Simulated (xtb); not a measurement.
# C2H7ClGeSi (SMILES [Cl][GeH]1[CH2][SiH2][CH2]1) at GFN0-xTB

What is the vertical singlet–triplet gap of C2H7ClGeSi at GFN0-xTB? 

The calculation is run with xtb 6.7.1.

### 1 The system as given

C2H7ClGeSi: 12 atoms, total charge 0, spin state singlet. As SMILES, `[Cl][GeH]1[CH2][SiH2][CH2]1`. Geometry: a GFN2-xTB relaxation, a rough one for these elements and not checked as a minimum.

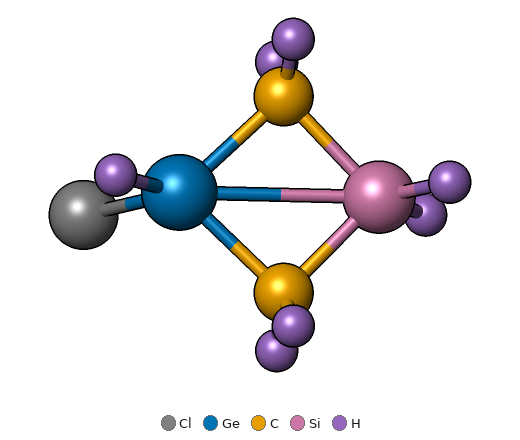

Viewed from a chosen angle; chlorine grey, germanium blue, carbon amber, silicon pink, hydrogen purple.

### 2 Energy and forces at GFN0-xTB

.CHRG

```
0
```

.UHF

```
0
```

in.coord

```
$coord angs
    -2.0425800    -2.2641500     0.0220300  Cl
    -1.1890300    -0.4094500     0.5816600  Ge
     0.7616100    -0.5536400     1.0174500  C
     1.1948900     0.4871500    -0.5371000  Si
    -0.6565800     0.7059900    -0.9960400  C
    -2.1338500     0.2026300     1.6293000  H
     1.0602900    -0.1054300     1.9598300  H
     1.1509900    -1.5677100     0.9989400  H
     1.9490700    -0.2659500    -1.5392400  H
     1.8459600     1.7556900    -0.2014800  H
    -1.0092700     1.7325300    -0.9774800  H
    -0.9315100     0.2823300    -1.9578900  H
$end
```

The run is started by

```console
$ xtb in.coord --grad --gfn 0 > xtb.out 2> xtb.err
```

The program printed:

```text
* xtb version 6.7.1
[...]
          :  # basis functions                  52          :
[...]
          :  # electrons                        30          :
[...]
 Zeroth order Hamiltonian       ...        0 min,  0.001 sec ( 11.495%)
[...]
         ::                     SUMMARY                     ::
         :::::::::::::::::::::::::::::::::::::::::::::::::::::
         :: total energy             -16.282115469613 Eh    ::
         :: gradient norm              0.020048188427 Eh/a0 ::
         :: HOMO-LUMO gap              5.327446122530 eV    ::
         ::.................................................::
         :: H0 energy                -16.259927074905 Eh    ::
         :: repulsion energy           0.145509356104 Eh    ::
         :: electrostat energy        -0.163904773657 Eh    ::
         :: -> Gsolv                   0.000000000000 Eh    ::
         ::    -> Gsasa                0.000000000000 Eh    ::
         ::    -> Gshift               0.000000000000 Eh    ::
         :: dispersion energy         -0.003792977155 Eh    ::
         :: short-range corr.          0.000000000000 Eh    ::
         :: add. restraining           0.000000000000 Eh    ::
         :: total charge               0.000000000000 e     ::
         :::::::::::::::::::::::::::::::::::::::::::::::::::::
[...]
        15        2.0000           -0.4264721             -11.6049 (HOMO)
        16                         -0.2306921              -6.2775 (LUMO)
[...]
     #   Z          covCN         q      C6AA      α(0)
     1  17 Cl       0.816    -0.341   107.952    15.882
     2  32 Ge       4.069     0.688   172.477    23.412
     3   6 C        3.601    -0.671    42.987     9.577
     4  14 Si       4.144     0.552   135.181    21.458
     5   6 C        3.601    -0.671    42.984     9.576
     6   1 H        0.928    -0.108     5.837     3.778
     7   1 H        0.925     0.179     1.209     1.719
     8   1 H        0.925     0.193     1.132     1.664
     9   1 H        0.918    -0.095     5.398     3.634
    10   1 H        0.918    -0.100     5.574     3.693
    11   1 H        0.925     0.179     1.209     1.720
    12   1 H        0.925     0.193     1.132     1.664
[...]
     #   Z sym  total        # sym  WBO       # sym  WBO       # sym  WBO
 ---------------------------------------------------------------------------
     1  17 Cl   1.311 --     2 Ge   1.143
     2  32 Ge   4.009 --     1 Cl   1.143     3 C    0.901     5 C    0.901
                             6 H    0.838     4 Si   0.106
     3   6 C    3.865 --     7 H    0.935     8 H    0.932     2 Ge   0.901
                             4 Si   0.897
     4  14 Si   3.752 --     5 C    0.897     3 C    0.897     9 H    0.878
                            10 H    0.877     2 Ge   0.106
     5   6 C    3.865 --    11 H    0.935    12 H    0.932     2 Ge   0.901
                             4 Si   0.897
     6   1 H    0.983 --     2 Ge   0.838
     7   1 H    0.983 --     3 C    0.935
     8   1 H    0.983 --     3 C    0.932
     9   1 H    0.921 --     4 Si   0.878
[...]
          | TOTAL ENERGY              -16.282115469613 Eh   |
          | GRADIENT NORM               0.020048188427 Eh/α |
          | HOMO-LUMO GAP               5.327446122530 eV   |
           -------------------------------------------------
[...]
```

Standard error:

```text
normal termination of xtb
```

Wall time 0.034 s (1 thread of Intel Xeon Platinum 8488C (Sapphire Rapids), shared host).

### 3 The triplet, same level

input.xyz

```xyz
12

Cl    -2.042580    -2.264150     0.022030
Ge    -1.189030    -0.409450     0.581660
C      0.761610    -0.553640     1.017450
Si     1.194890     0.487150    -0.537100
C     -0.656580     0.705990    -0.996040
H     -2.133850     0.202630     1.629300
H      1.060290    -0.105430     1.959830
H      1.150990    -1.567710     0.998940
H      1.949070    -0.265950    -1.539240
H      1.845960     1.755690    -0.201480
H     -1.009270     1.732530    -0.977480
H     -0.931510     0.282330    -1.957890
```

The run is started by

```console
$ xtb --grad --gfn 0 --uhf 2 -P 1 -- input.xyz | tee input.out
```

The program printed, cut to the lines that bear on the results:

```text
* xtb version 6.7.1
[...]
          :  # basis functions                  52          :
[...]
          :  # electrons                        30          :
[...]
 Zeroth order Hamiltonian       ...        0 min,  0.000 sec (  9.355%)
[...]
         ::                     SUMMARY                     ::
         :::::::::::::::::::::::::::::::::::::::::::::::::::::
         :: total energy             -16.086545418830 Eh    ::
         :: gradient norm              0.127207005647 Eh/a0 ::
         :: HOMO-LUMO gap              0.359751427746 eV    ::
         ::.................................................::
         :: H0 energy                -16.064357024122 Eh    ::
         :: repulsion energy           0.145509356104 Eh    ::
         :: electrostat energy        -0.163904773657 Eh    ::
         :: -> Gsolv                   0.000000000000 Eh    ::
         ::    -> Gsasa                0.000000000000 Eh    ::
         ::    -> Gshift               0.000000000000 Eh    ::
         :: dispersion energy         -0.003792977155 Eh    ::
         :: short-range corr.          0.000000000000 Eh    ::
         :: add. restraining           0.000000000000 Eh    ::
         :: total charge               0.000000000000 e     ::
         :::::::::::::::::::::::::::::::::::::::::::::::::::::
[...]
        16        0.9990           -0.2306921              -6.2775 (HOMO)
        17        0.0009           -0.2174715              -5.9177 (LUMO)
[...]
          | TOTAL ENERGY              -16.086545418830 Eh   |
          | GRADIENT NORM               0.127207005647 Eh/α |
          | HOMO-LUMO GAP               0.359751427746 eV   |
           -------------------------------------------------
[...]
```

Standard error:

```text
normal termination of xtb
```

It took 0.034 s on 1 thread of Intel Xeon Platinum 8488C (Sapphire Rapids), shared host.

### 4 Summary of results

At GFN0-xTB:

| quantity | value |
| --- | --- |
| singlet: total energy | -16.28212 Eh |
| singlet: dipole moment | 0.77 D |
| singlet: HOMO energy | -11.60 eV |
| singlet: LUMO energy | -6.28 eV |
| singlet: HOMO–LUMO gap | 5.33 eV |
| singlet: dispersion energy | -9.96 kJ/mol |
| singlet: largest force on an atom | 0.474 eV/Å |
| singlet: mean polarisability (D4 model) | 97.8 bohr³ |
| triplet: total energy | -16.08655 Eh |
| triplet: dipole moment | 5.77 D |
| triplet: HOMO energy (partly filled) | -6.28 eV |
| triplet: LUMO energy | -5.92 eV |
| triplet: dispersion energy | -9.96 kJ/mol |
| triplet: largest force on an atom | 4.902 eV/Å |
| triplet: mean polarisability (D4 model) | 97.8 bohr³ |
| vertical energy of the triplet above the singlet | 5.322 eV |

What this shows: The method runs without spin polarisation, so open shells lack the exchange term that lowers high spin: such gaps come out too high and can have the wrong sign. The largest force (singlet) is 0.47 eV/Å: the shape isn't a stationary point for this species at this level. At this shape the triplet lies 5.32 eV (513 kJ/mol) above the singlet.
